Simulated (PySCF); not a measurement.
## Electronic structure of NH3 (ammonia) in real space

The calculation's input:

```
{"job": {"kind": "nmr", "xc": "PBE0", "basis": "pcSseg-1", "pop": false}, "charge": 0, "multiplicity": 1}
N     -0.954900    -0.425300     0.899700
H     -0.195600    -0.062000     1.511000
H     -0.894900    -0.034500    -0.044200
H     -1.793900    -0.139400     1.396400
```

Command:

```sh
OMP_NUM_THREADS=1 python probes_run.py task.json out
```

Geometry: GFN2-xTB, MD frame at 250 fs, 300 K.

Level of theory: PBE0/pcSseg-1, SCF density, gas phase, non-relativistic in PySCF.

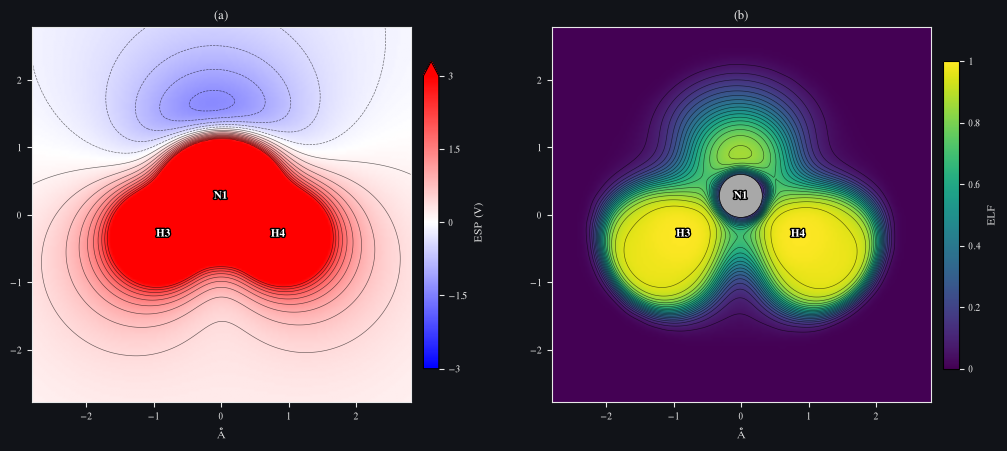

Figure 1. (a) molecular electrostatic potential; (b) electron localisation function on the plane of atoms H3, N1 and H4. Grey discs cover the atomic cores in the ELF map.

Question: Interpret the plot.

Answer:
- The section cuts through N and H sites.
- N–H (1.02 Å): the ELF climbs to about 1 towards the hydrogen, as it does in any bond to H: a covalent bond by its length.
- In this plane, outside the dense part of the molecule, the potential is most negative (−1.4 V) near N1.

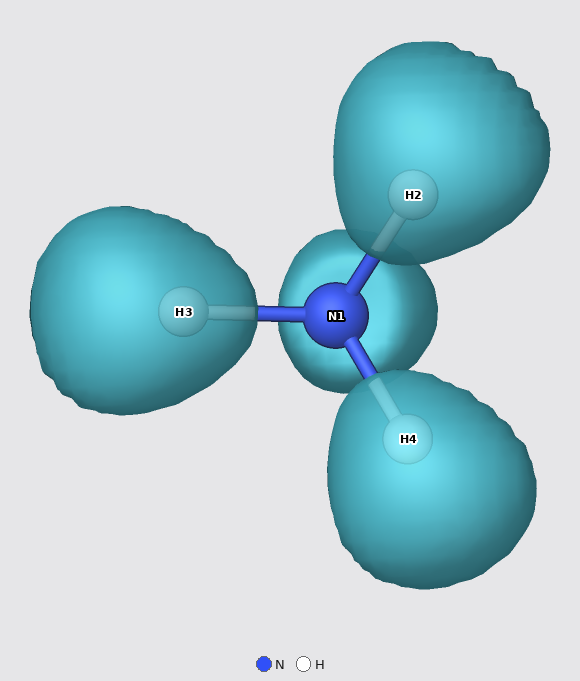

Figure 2. Isosurface of the electron localisation function at 0.9 (cyan), seen across its widest extent. Core shells and regions of very low density are left out.

Question: Identify the bonds, lone pairs and shells in this picture.

Answer: At this value the surface marks out three regions around hydrogen nuclei and one lobe on N, pointing away from the bonds (lone pairs).

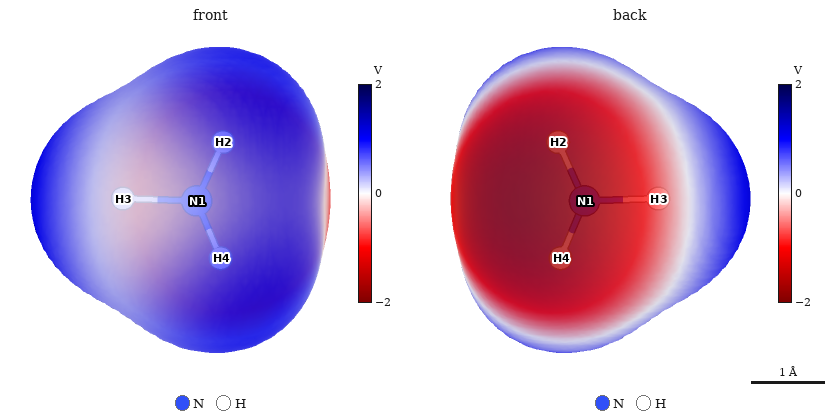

Figure 3. The molecular electrostatic potential painted on the density surface at 0.001 e/bohr³, seen from the front and from behind; red is negative and blue positive.

Question: Where is the surface potential most negative and most positive?

Answer: The most negative region (about −1.9 V, or −44 kcal/mol for a unit charge) lies over N1, the most positive (about +1.1 V, or +25 kcal/mol for a unit charge) over H2, H3 and H4. N1 is a likely acceptor of a hydrogen bond.

Question: How polar is the molecule by this calculation?

Answer: Its dipole moment is 1.66 D.

Time and hardware: the PBE0/pcSseg-1 NMR shielding run behind this (4 atoms in its input) took 1.4 s of wall time on one thread of Arm Neoverse N1, with a peak memory of 0.24 GiB. The host was shared, so the time is rough.
